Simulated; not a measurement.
System: the nobelium ion No²⁺, configuration [Rn] 5f14. It is put inside a hard spherical wall of varying radius. Theory: scalar-relativistic Kohn-Sham, PBE, spin-polarised, spherical densities, point nucleus (computed with the in-house radial solver). Wanted, and plotted below: the pressure on the wall (left axis) and the energy above the free species (right axis).

The pressure grows from 0.0041 GPa at 7 bohr through 0.056 GPa at 6 bohr to 2400 GPa at 2.5 bohr, and the energy above the free species from 0.00103 eV through 0.0101 eV to 63.1 eV. The pressure is −dE/dV with V = 4πR³/3.

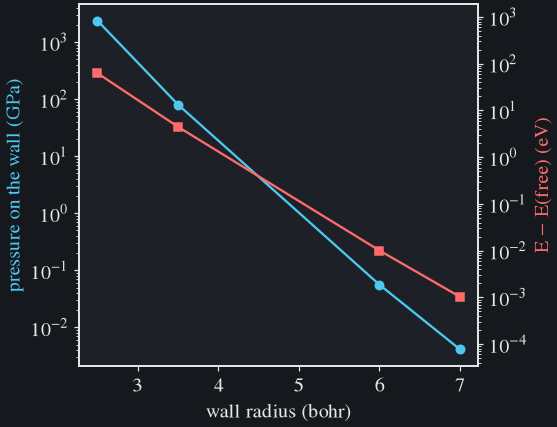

Run times: 7 timed runs behind this took 0.42 to 0.47 s of wall time each (median 0.46 s), on one thread (processor not recorded).
